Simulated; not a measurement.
# Simulated STM of Mo(211)

What would an STM show on Mo(211) at several biases?

Program: an electronic-structure code. Level of theory: plane-wave DFT, PBE-D3(BJ), built-in PAW, in the first sound run; inputs show where later runs differ. Results are calculated unless marked as measured.

### 1. Starting point

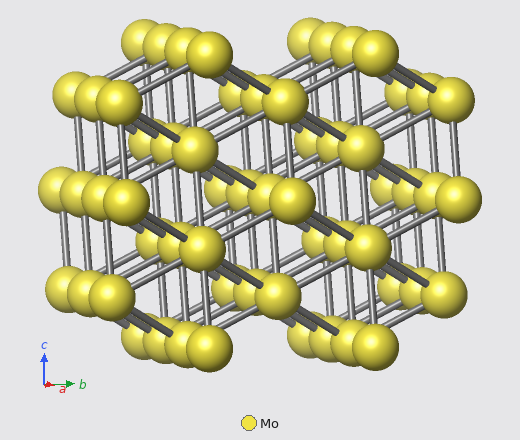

Start, viewed from the side, with the c axis up; molybdenum yellow. 3×2×1 cells are drawn. Some periodic images of atoms are drawn too.

The cell holds 7 atoms: 7 Mo. Its edges and angles: a = 2.728 Å, b = 4.455 Å, c = 24.716 Å, α = 90.0°, β = 90.0°, γ = 90.0°. Vacuum lies along c.

### 2. Relaxing the slab

The structure is relaxed first, because levels and dipoles at a surface follow the positions of the outer atoms.

input.yaml reads:

```yaml
crystal:
  lattice:
    - [2.72798002, 0.0, 0.0]
    - [0.0, 4.45477272, 0.0]
    - [0.0, 0.0, 24.7158926898]
  atoms:
    - { symbol: Mo, position: [0.0, 0.5, 0.3439082742] }
    - { symbol: Mo, position: [0.33333333, 0.0, 0.3959388495] }
    - { symbol: Mo, position: [0.66666667, 0.5, 0.4479694247] }
    - { symbol: Mo, position: [0.0, 0.0, 0.5] }
    - { symbol: Mo, position: [0.33333333, 0.5, 0.5520305753] }
    - { symbol: Mo, position: [0.66666667, 0.0, 0.6040611505] }
    - { symbol: Mo, position: [0.0, 0.5, 0.6560917258] }
kpoints:
  mp_grid: { grid: [10, 6, 1] }
hamiltonian:
  xc: pbe
  dispersion: d3bj
scf:
  occupations: { method: fermi_dirac, width: 0.1 }
  convergence: { dr2_threshold: 1.0e-08 }
efield:
  axis: 3
  dipole_correction: true
  ramp_position: 0.97
  ramp_width: 0.06
relax:
  f_tol: 0.015
  max_steps: 90
  constraints: [{ sites: [0, 1] }]
output:
  write_potential: true
  write_density: true
  volumetric_format: npy
```

Started as:

```console
$ dft run input.yaml --threads 2 --pin off --max-ram 3072MiB --backend cpu --events-out ev --progress --plain --runs-dir out
```

Numbers of over 12 decimals in the logs are rounded to 6 here.

The program printed:

```text
Engine: dft, aarch64-unknown-linux-gnu
Pseudopotentials: kind: paw
Pseudopotential: Mo, paw, valence charge 14, recommended cutoff 420 eV (normal), Mo.paw
Functional definition: PBE
  parameter kappa = 0.804
  parameter beta = 0.066725
  exchange = pbe_x(kappa = kappa, mu = beta*pi^2/3)
  correlation = pbe_c(beta = beta)
Crystal: 7 atoms, lattice volume = 300.361 Å³
Basis set: ecut = 420 eV, 5929 PW (Γ), exchange–correlation on 40×60×360 points (8 copies of the dense FFT grid, shifted against one another)
Bands: 59, of which v1, the nominal top of the filled ones, is band 49 counted from 1 (48 counted from 0)
Symmetry: 2 space group operations
k-points: 24 of 60 (time reversal used)
Non-local potential: Mo, projectors of the file, l = 0: 3, l = 1: 2, l = 2: 2, l = 3: 1
PAW form: soft (Blöchl's): semilocal exchange-correlation on the pseudo side does not see the compensation charge
PAW one-centre angular grid: Mo, 590 points (default); XC on 64 Gauss nodes
Initial density: superposition of atomic densities (neutral atoms: chi_scale 0, normalization atom), corrected by the library's trained network
Initial wavefunctions: pseudopotential atomic-orbital guess
Functional: x = pbe(κ = 0.804, μ = 0.219515), c = pbe(β = 0.066725)
SCF iter   1: F=—  HF=-34691.031671 eV  |F-HF|=—  |Δ(HF+E_count)|=         —  Δρ=3.69e-3  dr2=1.84e-1  ethr=1.77e-3  p=0.000 e·Å  D=7.47e-14 V/Å  ΔV_dip=-0.00 eV  dr2_dipole=3.87e-8  V_vac-E_F(+/−)=3.95/3.95 eV  ⟨swp⟩=9.3  Hψ=6815  notcnv=0
efield: sawtooth ramp at fractional position 0.9700 (set: `efield.ramp_position`, or a place that a band, a saddle search or an elastic batch's reference lends), width 0.0600; the density the first Hamiltonian is built on has a dipole p = 0.000 e·Å; the dipole correction subtracts the counter field D = 7.47e-14 V/Å, which shifts the + side's vacuum level by -0.00 eV against the − side's; the planar-averaged density in the ramp window peaks in size at 1.8e-6 e/Å³
preconditioner: auto → LDOS  [metal: Δε(μ)=0.001 eV  Ē_g=3.702 eV  σ=0.100 eV  W_gap=0.00  n_scr=42 (ndim 8)  ℏωp=13.9 eV  f_vac=0.552  D(μ)=6.53/eV (n_scr^D=36)  β→1.0]
SCF iter   2: F=—  HF=-34691.029304 eV  |F-HF|=—  |Δ(HF+E_count)|=   2.37e-3  Δρ=1.79e-3  dr2=1.97e-2  ethr=1.88e-4  p=0.000 e·Å  D=1.03e-6 V/Å  ΔV_dip=-0.00 eV  dr2_dipole=3.57e-8  V_vac-E_F(+/−)=4.01/4.01 eV  ⟨swp⟩=1.6  Hψ=1744  notcnv=0
SCF iter   3: F=—  HF=-34691.027772 eV  |F-HF|=—  |Δ(HF+E_count)|=   1.53e-3  Δρ=5.65e-4  dr2=2.76e-3  ethr=2.01e-5  p=-0.000 e·Å  D=-8.71e-7 V/Å  ΔV_dip=0.00 eV  dr2_dipole=4.84e-9  V_vac-E_F(+/−)=4.03/4.03 eV  ⟨swp⟩=2.1  Hψ=1947  notcnv=0
SCF iter   4: F=—  HF=-34691.027629 eV  |F-HF|=—  |Δ(HF+E_count)|=   1.43e-4  Δρ=1.45e-4  dr2=1.72e-4  ethr=2.82e-6  p=-0.000 e·Å  D=-7.25e-7 V/Å  ΔV_dip=0.00 eV  dr2_dipole=4.62e-12  V_vac-E_F(+/−)=4.05/4.05 eV  ⟨swp⟩=2.1  Hψ=1960  notcnv=0
SCF iter   5: F=—  HF=-34691.027628 eV  |F-HF|=—  |Δ(HF+E_count)|=   1.26e-6  Δρ=5.47e-5  dr2=3.93e-5  ethr=1.75e-7  p=-0.000 e·Å  D=-5.65e-7 V/Å  ΔV_dip=0.00 eV  dr2_dipole=7.17e-11  V_vac-E_F(+/−)=4.06/4.06 eV  ⟨swp⟩=2.8  Hψ=2413  notcnv=0
SCF iter   6: F=—  HF=-34691.027736 eV  |F-HF|=—  |Δ(HF+E_count)|=   1.08e-4  Δρ=2.67e-5  dr2=4.70e-6  ethr=4.01e-8  p=-0.000 e·Å  D=-1.94e-7 V/Å  ΔV_dip=0.00 eV  dr2_dipole=2.67e-12  V_vac-E_F(+/−)=4.07/4.07 eV  ⟨swp⟩=2.1  Hψ=1967  notcnv=0
SCF iter   7: F=—  HF=-34691.027523 eV  |F-HF|=—  |Δ(HF+E_count)|=   2.13e-4  Δρ=8.13e-6  dr2=3.31e-7  ethr=4.80e-9  p=-0.000 e·Å  D=-9.11e-8 V/Å  ΔV_dip=0.00 eV  dr2_dipole=1.27e-12  V_vac-E_F(+/−)=4.07/4.07 eV  ⟨swp⟩=2.9  Hψ=2408  notcnv=0
SCF iter   8: F=—  HF=-34691.027524 eV  |F-HF|=—  |Δ(HF+E_count)|=   4.08e-7  Δρ=3.19e-6  dr2=4.46e-8  ethr=3.38e-10  p=-0.000 e·Å  D=-1.89e-8 V/Å  ΔV_dip=0.00 eV  dr2_dipole=1.86e-13  V_vac-E_F(+/−)=4.07/4.07 eV  ⟨swp⟩=3.4  Hψ=2799  notcnv=0
SCF iter   9: F=-34691.027524 eV  HF=-34691.027524 eV  |F-HF|=1.12e-8  |Δ(HF+E_count)|=   6.78e-8  Δρ=1.00e-6  dr2=2.34e-9  ethr=1.02e-11  p=0.000 e·Å  D=8.06e-9 V/Å  ΔV_dip=-0.00 eV  dr2_dipole=6.07e-13  V_vac-E_F(+/−)=4.07/4.07 eV  ⟨swp⟩=10.8  Hψ=10455  notcnv=0
SCF 1 converged in 9 iterations: F = -34691.027524 eV  dr2 = 2.34e-9
  greatest PAW one-centre occupation: 0.998 electrons in one spin orbital (limit 2), on the Mo atom at site 6 (counted from 0), in its partial waves of l = 0
relax step   1: F+E_penalty+E_count = -34691.02752398 eV  Δ(F+E_penalty+E_count) = +0.000e0 eV  max|allowed force component| = 1.783e0 eV/Å  Δτ_max = 0.0000 Å  (9 SCF iters, accepted)
Initial density: handed on by an earlier stage of this run
Initial wavefunctions: those handed on with the density
iter 1 solved again at ethr=4.39e-4 eV; its pass at ethr=3.10e-3 eV (dr2=4.30e-1 eV) is discarded
SCF iter   1: F=—  HF=-34691.295259 eV  |F-HF|=—  |Δ(HF+E_count)|=         —  Δρ=1.04e-2  dr2=4.75e-1  ethr=4.39e-4  p=-0.000 e·Å  D=-4.81e-7 V/Å  ΔV_dip=0.00 eV  dr2_dipole=1.39e-2  V_vac-E_F(+/−)=4.10/4.10 eV  ⟨swp⟩=2.0  Hψ=5212  notcnv=0
efield: sawtooth ramp at fractional position 0.9700 (set: `efield.ramp_position`, or a place that a band, a saddle search or an elastic batch's reference lends), width 0.0600; the density the first Hamiltonian is built on has a dipole p = -0.000 e·Å; the dipole correction subtracts the counter field D = -4.81e-7 V/Å, which shifts the + side's vacuum level by +0.00 eV against the − side's; the planar-averaged density in the ramp window peaks in size at 2.4e-6 e/Å³
eigensolver tolerance schedule calibrated: the retry pair's looser diagonalisation under-reported the residual by θ = 0.09 (0.11/decade); ethr = c·dr2/N_el runs at the constant in force after the calibration composes with the one it found (an armed cap, an earlier calibration), c = 8.3e-2
preconditioner: auto → LDOS  [metal: Δε(μ)=0.025 eV  Ē_g=3.802 eV  σ=0.100 eV  W_gap=0.06  n_scr=42 (ndim 8)  ℏωp=13.9 eV  f_vac=0.558  D(μ)=5.86/eV (n_scr^D=32)  β→1.0]
SCF iter   2: F=—  HF=-34691.277492 eV  |F-HF|=—  |Δ(HF+E_count)|=   1.78e-2  Δρ=4.48e-3  dr2=1.76e-1  ethr=4.00e-4  p=-0.002 e·Å  D=-9.50e-4 V/Å  ΔV_dip=0.02 eV  dr2_dipole=1.18e-3  V_vac-E_F(+/−)=4.03/4.00 eV  ⟨swp⟩=3.3  Hψ=2590  notcnv=0
SCF iter   3: F=—  HF=-34691.257417 eV  |F-HF|=—  |Δ(HF+E_count)|=   2.01e-2  Δρ=1.42e-3  dr2=1.64e-2  ethr=1.49e-4  p=-0.006 e·Å  D=-3.57e-3 V/Å  ΔV_dip=0.09 eV  dr2_dipole=1.03e-4  V_vac-E_F(+/−)=4.11/4.02 eV  ⟨swp⟩=2.2  Hψ=2400  notcnv=0
[...]
SCF iter   7: F=—  HF=-34691.296147 eV  |F-HF|=—  |Δ(HF+E_count)|=   1.16e-4  Δρ=2.10e-5  dr2=2.61e-6  ethr=2.81e-8  p=-0.008 e·Å  D=-4.97e-3 V/Å  ΔV_dip=0.12 eV  dr2_dipole=4.64e-7  V_vac-E_F(+/−)=4.07/3.95 eV  ⟨swp⟩=2.4  Hψ=2238  notcnv=0
SCF iter   8: F=—  HF=-34691.295937 eV  |F-HF|=—  |Δ(HF+E_count)|=   2.09e-4  Δρ=6.54e-6  dr2=2.96e-7  ethr=2.66e-9  p=-0.009 e·Å  D=-5.14e-3 V/Å  ΔV_dip=0.13 eV  dr2_dipole=7.20e-10  V_vac-E_F(+/−)=4.07/3.95 eV  ⟨swp⟩=3.1  Hψ=2970  notcnv=0
SCF iter   9: F=—  HF=-34691.295938 eV  |F-HF|=—  |Δ(HF+E_count)|=   1.61e-7  Δρ=2.37e-6  dr2=5.36e-8  ethr=3.02e-10  p=-0.009 e·Å  D=-5.18e-3 V/Å  ΔV_dip=0.13 eV  dr2_dipole=2.55e-11  V_vac-E_F(+/−)=4.07/3.95 eV  ⟨swp⟩=2.7  Hψ=2592  notcnv=0
SCF iter  10: F=-34691.295938 eV  HF=-34691.295938 eV  |F-HF|=4.82e-9  |Δ(HF+E_count)|=   3.38e-8  Δρ=8.38e-7  dr2=3.48e-9  ethr=1.02e-11  p=-0.009 e·Å  D=-5.21e-3 V/Å  ΔV_dip=0.13 eV  dr2_dipole=3.03e-11  V_vac-E_F(+/−)=4.07/3.95 eV  ⟨swp⟩=11.0  Hψ=10543  notcnv=0
SCF 3 converged in 10 iterations: F = -34691.295938 eV  dr2 = 3.48e-9
relax step   3: F+E_penalty+E_count = -34691.29593758 eV  Δ(F+E_penalty+E_count) = -4.111e-2 eV  max|allowed force component| = 3.057e-1 eV/Å  Δτ_max = 0.1952 Å  (10 SCF iters, accepted)
[...]
relax step   4: F+E_penalty+E_count = -34691.31535450 eV  Δ(F+E_penalty+E_count) = -1.942e-2 eV  max|allowed force component| = 5.847e-2 eV/Å  Δτ_max = 0.1074 Å  (9 SCF iters, accepted)
[...]
relax step   5: F+E_penalty+E_count = -34691.31605282 eV  Δ(F+E_penalty+E_count) = -6.983e-4 eV  max|allowed force component| = 2.667e-2 eV/Å  Δτ_max = 0.0183 Å  (7 SCF iters, accepted)
SCF iter   1: F=—  HF=-34691.316246 eV  |F-HF|=—  |Δ(HF+E_count)|=         —  Δρ=2.37e-4  dr2=2.11e-4  ethr=1.40e-6  p=-0.009 e·Å  D=-5.21e-3 V/Å  ΔV_dip=0.13 eV  dr2_dipole=3.06e-5  V_vac-E_F(+/−)=4.08/3.95 eV  ⟨swp⟩=2.0  Hψ=2363  notcnv=0
efield: sawtooth ramp at fractional position 0.9700 (set: `efield.ramp_position`, or a place that a band, a saddle search or an elastic batch's reference lends), width 0.0600; the density the first Hamiltonian is built on has a dipole p = -0.009 e·Å; the dipole correction subtracts the counter field D = -5.21e-3 V/Å, which shifts the + side's vacuum level by +0.13 eV against the − side's; the planar-averaged density in the ramp window peaks in size at 2.7e-6 e/Å³
preconditioner: auto → LDOS  [metal: Δε(μ)=0.044 eV  Ē_g=3.854 eV  σ=0.100 eV  W_gap=0.11  n_scr=42 (ndim 8)  ℏωp=13.9 eV  f_vac=0.561  D(μ)=5.81/eV (n_scr^D=32)  β→1.0]
SCF iter   2: F=—  HF=-34691.316234 eV  |F-HF|=—  |Δ(HF+E_count)|=   1.16e-5  Δρ=9.61e-5  dr2=5.65e-5  ethr=2.16e-7  p=-0.009 e·Å  D=-5.22e-3 V/Å  ΔV_dip=0.13 eV  dr2_dipole=1.54e-8  V_vac-E_F(+/−)=4.08/3.95 eV  ⟨swp⟩=2.7  Hψ=2969  notcnv=0
SCF iter   3: F=—  HF=-34691.316332 eV  |F-HF|=—  |Δ(HF+E_count)|=   9.79e-5  Δρ=3.32e-5  dr2=9.14e-6  ethr=5.77e-8  p=-0.009 e·Å  D=-5.18e-3 V/Å  ΔV_dip=0.13 eV  dr2_dipole=4.17e-7  V_vac-E_F(+/−)=4.08/3.95 eV  ⟨swp⟩=2.2  Hψ=2428  notcnv=0
SCF iter   4: F=—  HF=-34691.316123 eV  |F-HF|=—  |Δ(HF+E_count)|=   2.10e-4  Δρ=9.40e-6  dr2=3.07e-7  ethr=9.33e-9  p=-0.009 e·Å  D=-5.17e-3 V/Å  ΔV_dip=0.13 eV  dr2_dipole=1.68e-9  V_vac-E_F(+/−)=4.08/3.95 eV  ⟨swp⟩=2.5  Hψ=2285  notcnv=0
SCF iter   5: F=—  HF=-34691.316123 eV  |F-HF|=—  |Δ(HF+E_count)|=   4.96e-8  Δρ=2.31e-6  dr2=3.26e-8  ethr=3.14e-10  p=-0.009 e·Å  D=-5.17e-3 V/Å  ΔV_dip=0.13 eV  dr2_dipole=6.62e-10  V_vac-E_F(+/−)=4.08/3.95 eV  ⟨swp⟩=2.8  Hψ=2708  notcnv=0
SCF iter   6: F=-34691.316123 eV  HF=-34691.316123 eV  |F-HF|=2.30e-9  |Δ(HF+E_count)|=   3.11e-8  Δρ=9.10e-7  dr2=4.84e-9  ethr=1.02e-11  p=-0.009 e·Å  D=-5.16e-3 V/Å  ΔV_dip=0.13 eV  dr2_dipole=8.88e-11  V_vac-E_F(+/−)=4.08/3.95 eV  ⟨swp⟩=10.7  Hψ=10494  notcnv=0
SCF 6 converged in 6 iterations: F = -34691.316123 eV  dr2 = 4.84e-9
relax step   6: F+E_penalty+E_count = -34691.31612256 eV  Δ(F+E_penalty+E_count) = -6.974e-5 eV  max|allowed force component| = 2.410e-3 eV/Å  Δτ_max = 0.0037 Å  (6 SCF iters, accepted)
NSCF: frozen V_eff on 24 k-points
the band table was solved once a step of the walk had ended and its energy, with any forces and stress, was formed, with the checks that follow a solve (6154 applications of the Hamiltonian). They found nothing against the state; the energy, forces and stress were not computed again (output.eigenvalues in the input reference)
WARN: The output density's exchange-correlation potential varies sharply where the density is thin. Do not read a vacuum level from v_tot or v_xc, or from such a field of the output density. On a cell that repeats whose density bears no net charge and no dipole along the vacuum's axis use v_es (v_loc + v_h of the components); under efield.dipole_correction with no amplitude use v_es + v_field, which holds any externa [...]
SCF converged after 6 iterations
Free energy (F): -34691.316123 eV
Harris-Foulkes:  -34691.316123 eV  (|F-HF|=2.30e-9)
Internal energy: -34691.122463 eV  (E = F + TS)
E sigma→0 (E₀):  -34691.219293 eV
Entropy (-TS):   -0.193659 eV (-27.666 meV/atom)
Fermi energy:    5.198977 eV
Dipole field:    D = -0.005169 V/Å  (p = -0.008581 e·Å, saw-weighted, corrected)
Work function:   Φ+ = 4.0796 eV   Φ− = 3.9518 eV
Levels:          The Fermi level and band energies are counted from a zero that moves with the ramp; work functions are not
--- Per-component energies (eV) ---
  E_band       = -1930.968625
  E_kinetic    = 3082.982691
  E_local      = -128296.391918  (includes V_loc(G=0)·N_el)
  E_nonlocal   = 1004.731016
  E_hartree    = 62442.032647
  E_xc         = -1279.682781
  E_vxc        = -1596.555954  (∫ρ·V_xc dr)
  E_paw        = -22410.287925  (= ΣΔE_a)
  E_vpaw       = -1009.761937  (= ΣTr[D̂ρ^β])
  E_aug_tail   = 0.000300  (compensation charges beyond the density's cutoff)
  E_efield     = 0.000022  (sawtooth field / dipole correction)
  E_vefield    = -0.046111  (∫n·V_field dr)
  E_ewald      = 50769.185994
  E_disp       = -3.692508  (pairwise vdW)
  E_smearing   = -0.193659  (= −TS)
  E_closure    = -0.000000  (closes the sum)
  Σ components = -34691.316123   (vs F -34691.316123, Δ=0.00e0)
--- Forces (eV/Å), atoms counted from 1 ---
  atom   1  Mo    -0.23505855    -0.00000000     1.40478728
  atom   2  Mo     0.23666075     0.00000000    -1.40715452
  atom   3  Mo     0.00096994     0.00000000     0.00092864
  atom   4  Mo     0.00027922    -0.00000000    -0.00061099
  atom   5  Mo    -0.00137687     0.00000000    -0.00111544
  atom   6  Mo     0.00017358     0.00000000     0.00079896
  atom   7  Mo    -0.00165113    -0.00000000     0.00240955
  max |Σ_I F_I| component: 4.35e-5 eV/Å
--- Band table (eV; the first three rows and the last of 24) ---
  k-point 0: bands = [... 45 lower, 3.7941, 3.9685, 4.0318, 4.5289, 4.6792, 5.5046, 5.9951, 6.1309, ... 6 higher]
  k-point 1: bands = [... 45 lower, 3.9762, 4.1560, 4.5183, 4.8350, 4.9482, 5.7379, 6.0770, 6.1529, ... 6 higher]
  k-point 2: bands = [... 45 lower, 4.2859, 4.4612, 5.2719, 5.3156, 5.7458, 6.0550, 6.1436, 6.2639, ... 6 higher]
  k-point 23: bands = [... 45 lower, 3.9858, 4.5213, 5.5052, 5.6614, 5.7941, 5.8086, 6.4763, 6.5091, ... 6 higher]
--- Relaxed structure (6 steps of the walk, 6 accepted, 0 SCFs on fresh bases) ---
  F+E_penalty+E_count = -34691.31612256 eV   max|allowed force component| = 2.410e-3 eV/Å
  atoms:
    - { symbol: Mo, position: [0.0, 0.500000, 0.3439082742] }
    - { symbol: Mo, position: [0.33333333, 0.0, 0.3959388495] }
    - { symbol: Mo, position: [0.690208, 0.500000, 0.442974] }
    - { symbol: Mo, position: [0.010051, 1.7194730213449784e-18, 0.497209] }
    - { symbol: Mo, position: [0.334345, 0.500000, 0.548821] }
    - { symbol: Mo, position: [0.687848, 1.988277607121879e-18, 0.600833] }
    - { symbol: Mo, position: [0.035465, 0.500000, 0.644513] }
```

Wall time 3.8 min (2 threads of Arm Neoverse N1, shared host); peak memory 0.66 GiB.

The steps of the relaxation:

| step | energy less that of the first step (eV) | largest force component (eV/Å) |
| --- | --- | --- |
| 1 | 0.0000 | 1.7827 |
| 2 | -0.2273 | 0.5230 |
| 3 | -0.2684 | 0.3057 |
| 4 | -0.2878 | 0.0585 |
| 5 | -0.2885 | 0.0267 |
| 6 | -0.2886 | 0.0024 |

The run keeps the 2 symmetry operations that it works with, so distortions that break them were not tested.

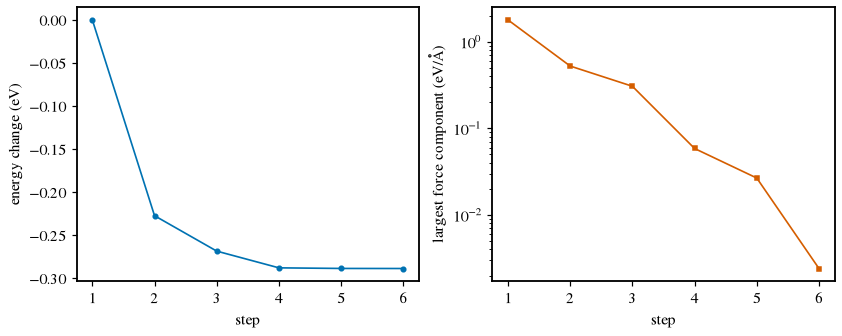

Energy and largest force along the relaxation.

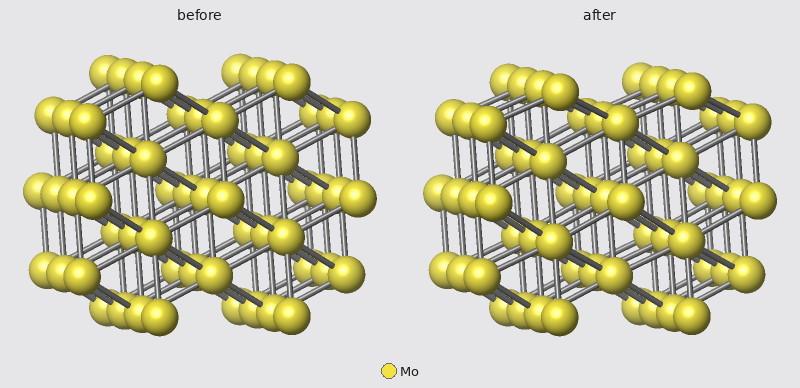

The structure before and after the relaxation, drawn at the same scale.

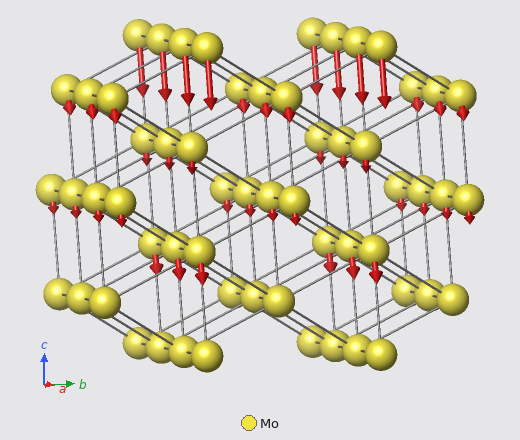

Displacements in the relaxation, exaggerated; the longest in the cell stands for 0.30 Å. 3×2×1 cells are drawn. Some periodic images of atoms are drawn too.

The atoms that moved most (Å):

```csv
atom,dx,dy,dz,length
Mo7,0.097,0.000,-0.286,0.302
Mo3,0.064,0.000,-0.123,0.139
Mo6,0.058,0.000,-0.080,0.099
Mo5,0.003,0.000,-0.079,0.079
Mo4,0.027,0.000,-0.069,0.074
```

The relaxed structure:

```cif
data_structure
_symmetry_space_group_name_H-M 'P 1'
_symmetry_Int_Tables_number 1
_cell_length_a 2.7280
_cell_length_b 4.4548
_cell_length_c 24.7159
_cell_angle_alpha 90.000
_cell_angle_beta 90.000
_cell_angle_gamma 90.000
_cell_volume 300.36
loop_
_atom_site_label
_atom_site_type_symbol
_atom_site_fract_x
_atom_site_fract_y
_atom_site_fract_z
_atom_site_occupancy
Mo1 Mo 0.00000 0.50000 0.34391 1
Mo2 Mo 0.33333 0.00000 0.39594 1
Mo3 Mo 0.69021 0.50000 0.44297 1
Mo4 Mo 0.01005 0.00000 0.49721 1
Mo5 Mo 0.33434 0.50000 0.54882 1
Mo6 Mo 0.68785 0.00000 0.60083 1
Mo7 Mo 0.03547 0.50000 0.64451 1
```

Numbers from this step:

```yaml
energy_at_zero_smearing: -34691.2193 eV
work_function_upper_face: 4.080 eV
work_function_lower_face: 3.952 eV
dipole_along_the_normal: -0.008581 e·Å
step_between_the_vacuum_levels: 0.1278 eV
```

The relaxation took 6 steps and lowered the energy by 0.29 eV; the largest force on the free atoms ends at 0.0024 eV/Å.

The work function of the upper face is 4.08 eV.

(Continued in part 2 of 3.)

[Logs are printed without paths, hosts, clocks, repeated set-up lines and the standing remarks that a program may print on its own settings, such as how far it seeks lower states.]

[Hosts, paths, dates, database ids (printed as entryN), source tags and the programs' standing remarks are cut or masked in the printed files.]
